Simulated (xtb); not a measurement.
# C2H4AsN (SMILES N#CC[AsH2]): GFN2-xTB

What is the electronic atomisation energy of C2H4AsN at GFN2-xTB? 

The calculation is run with xtb 6.7.1.

5 further runs of the same task are left out: 5 set aside as unsound or not needed.

**1. The molecule**

C2H4AsN has 8 atoms, charge 0, and is taken as a singlet. SMILES: `N#CC[AsH2]`. Geometry: a GFN2-xTB relaxation, a rough one for these elements and not checked as a minimum. This is one conformer, not always the lowest.

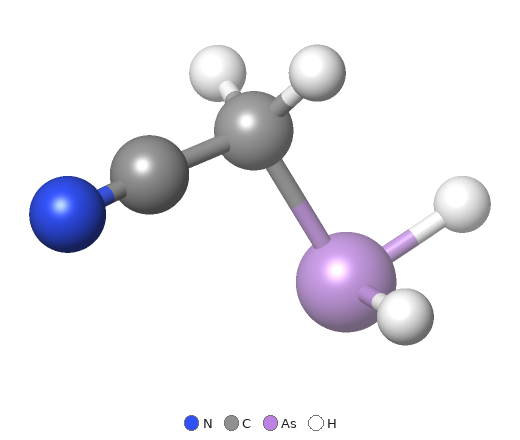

Viewed from a chosen angle; nitrogen blue, carbon grey, arsenic purple, hydrogen white.

**2. Energy and forces at GFN2-xTB**

.CHRG reads:

```
0
```

.UHF reads:

```
0
```

input.xyz reads:

```xyz
8
C2H4AsN
N      0.98916     0.11666     2.39711
C      0.67230     0.33879     1.32031
C      0.23999     0.56903    -0.02264
As    -1.29425    -0.66836    -0.42466
H      1.06806     0.39465    -0.71360
H     -0.10499     1.60245    -0.12127
H     -1.14954    -0.46914    -1.91122
H     -0.42073    -1.88406    -0.52403
```

Started as:

```console
xtb input.xyz --gfn 2 --grad --json > out.txt
```

Output, cut to the lines that bear on the results:

```text
* xtb version 6.7.1
[...]
          :  # basis functions                  26          :
[...]
          :  # electrons                        22          :
[...]
          :  Hamiltonian                  GFN2-xTB          :
[...]
          :  net charge                          0          :
          :  unpaired electrons                  0          :
[...]
   *** convergence criteria satisfied after 11 iterations ***
[...]
         ::                     SUMMARY                     ::
         :::::::::::::::::::::::::::::::::::::::::::::::::::::
         :: total energy             -11.554629290796 Eh    ::
         :: gradient norm              0.000595512615 Eh/a0 ::
         :: HOMO-LUMO gap              5.558613203401 eV    ::
         ::.................................................::
         :: SCC energy               -11.730672163729 Eh    ::
         :: -> isotropic ES            0.009395512377 Eh    ::
         :: -> anisotropic ES          0.002196914096 Eh    ::
         :: -> anisotropic XC          0.017392767224 Eh    ::
         :: -> dispersion             -0.004403255972 Eh    ::
         :: repulsion energy           0.176042872933 Eh    ::
         :: add. restraining           0.000000000000 Eh    ::
         :: total charge               0.000000000000 e     ::
         :::::::::::::::::::::::::::::::::::::::::::::::::::::
[...]
        11        2.0000           -0.4206916             -11.4476 (HOMO)
        12                         -0.2164164              -5.8890 (LUMO)
[...]
     #   Z          covCN         q      C6AA      α(0)
     1   7 N        0.911    -0.250    26.501     7.445
     2   6 C        2.000     0.114    28.230     8.581
     3   6 C        3.742    -0.089    22.277     6.734
     4  33 As       2.967     0.127   210.568    26.592
     5   1 H        0.924     0.073     2.053     2.241
     6   1 H        0.924     0.068     2.107     2.270
     7   1 H        0.971    -0.024     3.492     2.920
     8   1 H        0.972    -0.019     3.409     2.885
[...]
     #   Z sym  total        # sym  WBO       # sym  WBO       # sym  WBO
 ---------------------------------------------------------------------------
     1   7 N    3.013 --     2 C    2.810
     2   6 C    3.949 --     1 N    2.810     3 C    1.080
     3   6 C    3.986 --     2 C    1.080     4 As   0.973     5 H    0.931
                             6 H    0.929
     4  33 As   3.104 --     8 H    0.988     7 H    0.985     3 C    0.973
     5   1 H    0.995 --     3 C    0.931
     6   1 H    0.995 --     3 C    0.929
     7   1 H    0.999 --     4 As   0.985
     8   1 H    1.000 --     4 As   0.988
 ---------------------------------------------------------------------------
[...]
molecular dipole:
                 x           y           z       tot (Debye)
 q only:       -0.473       0.112      -0.955
   full:       -0.159       0.328      -1.451       3.802
molecular quadrupole (traceless):
[...]
          | TOTAL ENERGY              -11.554629290796 Eh   |
          | GRADIENT NORM               0.000595512615 Eh/α |
          | HOMO-LUMO GAP               5.558613203401 eV   |
           -------------------------------------------------
[...]
```

Standard error:

```text
normal termination of xtb
```

Run time: 0.029 s. Hardware: 1 thread of Intel Xeon Platinum 8488C (Sapphire Rapids), shared host.

**3. The As atom: the energy at GFN2-xTB**

coord reads:

```
$coord
      0.000000000000      0.000000000000      0.000000000000  as
$end
```

Started as:

```console
xtb coord --uhf 3 | tee xtb.out
```

Output, cut to the lines that bear on the results:

```text
* xtb version 6.7.1
[...]
          :  # basis functions                  10          :
[...]
          :  # electrons                         5          :
[...]
          :  Hamiltonian                  GFN2-xTB          :
[...]
          :  net charge                          0          :
          :  unpaired electrons                  3          :
[...]
   *** convergence criteria satisfied after 42 iterations ***
[...]
         ::                     SUMMARY                     ::
         :::::::::::::::::::::::::::::::::::::::::::::::::::::
         :: total energy              -2.235797655243 Eh    ::
         :: gradient norm              0.000000000000 Eh/a0 ::
         :: HOMO-LUMO gap              9.410451337212 eV    ::
         ::.................................................::
         :: SCC energy                -2.235797655243 Eh    ::
         :: -> isotropic ES           -0.002304252083 Eh    ::
         :: -> anisotropic ES          0.000000000000 Eh    ::
         :: -> anisotropic XC          0.000000000000 Eh    ::
         :: -> dispersion              0.000000000000 Eh    ::
         :: repulsion energy           0.000000000000 Eh    ::
         :: add. restraining           0.000000000000 Eh    ::
         :: total charge               0.000000000000 e     ::
         :::::::::::::::::::::::::::::::::::::::::::::::::::::
[...]
         4        1.0000           -0.2973351              -8.0909 (HOMO)
         5                          0.0484926               1.3196 (LUMO)
[...]
     #   Z          covCN         q      C6AA      α(0)
     1  33 as       0.000     0.000   264.704    30.961
 Mol. C6AA /au·bohr⁶  :        264.703639
 Mol. C8AA /au·bohr⁸  :      20388.141748
 Mol. α(0) /au        :         30.961011
[...]
molecular dipole:
                 x           y           z       tot (Debye)
 q only:        0.000       0.000       0.000
   full:        0.000       0.000       0.000       0.000
molecular quadrupole (traceless):
[...]
          | TOTAL ENERGY               -2.235797655243 Eh   |
          | GRADIENT NORM               0.000000000000 Eh/α |
          | HOMO-LUMO GAP               9.410451337212 eV   |
           -------------------------------------------------
[...]
```

Standard error:

```text
normal termination of xtb
```

Wall time 0.025 s (1 thread of Intel Xeon Platinum 8488C (Sapphire Rapids), shared host).

**4. The C atom: a single-point energy at GFN2-xTB**

coord reads:

```
$coord
      0.000000000000      0.000000000000      0.000000000000  c
$end
```

Run the same way, it converges to -1.79330 Eh (log not shown).

**5. The H atom: the energy at GFN2-xTB**

mol.coord reads:

```
$coord
      0.000000000000      0.000000000000      0.000000000000  h
$end
```

Run the same way, it converges to -0.39348 Eh (log not shown).

**6. The N atom: the energy at GFN2-xTB**

.CHRG is that of step 2.

.UHF reads:

```
3
```

coord reads:

```
$coord
      0.000000000000      0.000000000000      0.000000000000  n
$end
```

Run the same way, it converges to -2.60582 Eh (log not shown).

**7. What came out**

At GFN2-xTB:

```
                                quantity          value
                  molecule: total energy   -11.55463 Eh
                 molecule: dipole moment         3.80 D
                   molecule: HOMO energy      -11.45 eV
                   molecule: LUMO energy       -5.89 eV
                 molecule: HOMO–LUMO gap        5.56 eV
             molecule: dispersion energy  -11.56 kJ/mol
      molecule: largest force on an atom     0.022 eV/Å
molecule: mean polarisability (D4 model)     59.7 bohr³
                   As atom: total energy    -2.23580 Eh
                  As atom: dipole moment         0.00 D
    As atom: HOMO energy (partly filled)       -8.09 eV
                    As atom: LUMO energy        1.32 eV
 As atom: mean polarisability (D4 model)     31.0 bohr³
                    C atom: total energy    -1.79330 Eh
                   C atom: dipole moment         0.00 D
     C atom: HOMO energy (partly filled)      -12.88 eV
                     C atom: LUMO energy      -12.88 eV
  C atom: mean polarisability (D4 model)     12.3 bohr³
                    H atom: total energy    -0.39348 Eh
                   H atom: dipole moment         0.00 D
     H atom: HOMO energy (partly filled)      -10.71 eV
  H atom: mean polarisability (D4 model)      5.0 bohr³
                    N atom: total energy    -2.60582 Eh
                   N atom: dipole moment         0.00 D
     N atom: HOMO energy (partly filled)      -12.67 eV
  N atom: mean polarisability (D4 model)      7.5 bohr³
           electronic atomisation energy      42.245 eV
```

In words: The method runs without spin polarisation, so open shells lack the exchange term that lowers high spin: such energies come out too high. Taking the molecule apart into free atoms costs 42.25 eV (4076 kJ/mol), before zero-point energy and without spin-orbit coupling. Tight-binding and semi-empirical models aren't fitted to free atoms, so this value can be far from the true one.
